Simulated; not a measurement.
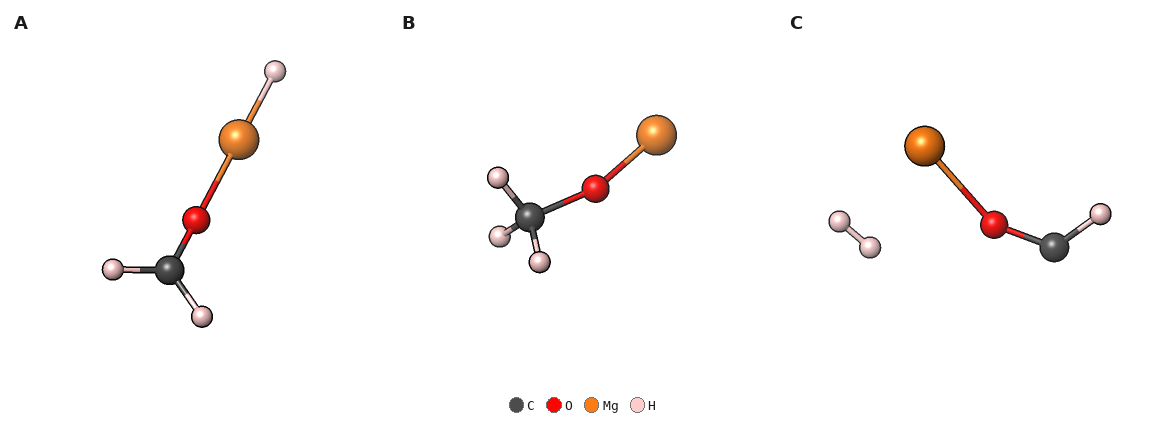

3 stationary structures of one formula. The species has charge +1 and is a spin singlet. Geometries: PBE0-D4/def2-TZVP. Electronic energies: PBE-D4/def2-TZVPP, without zero-point energy. No frequency run is at hand to confirm each as a minimum.

Which is lowest in energy, and by how much?

Answer. A is lowest; B lies 13.2 kJ/mol above it, C lies 241.7 kJ/mol above it (Cs).

Time and hardware: 3 timed runs behind this (PBE-D4/def2-TZVPP; inputs of 6 atoms) took 1 to 2.2 s of wall time each, on 2 threads of Arm Neoverse V2. The hosts were shared with other jobs. The program was a development build.
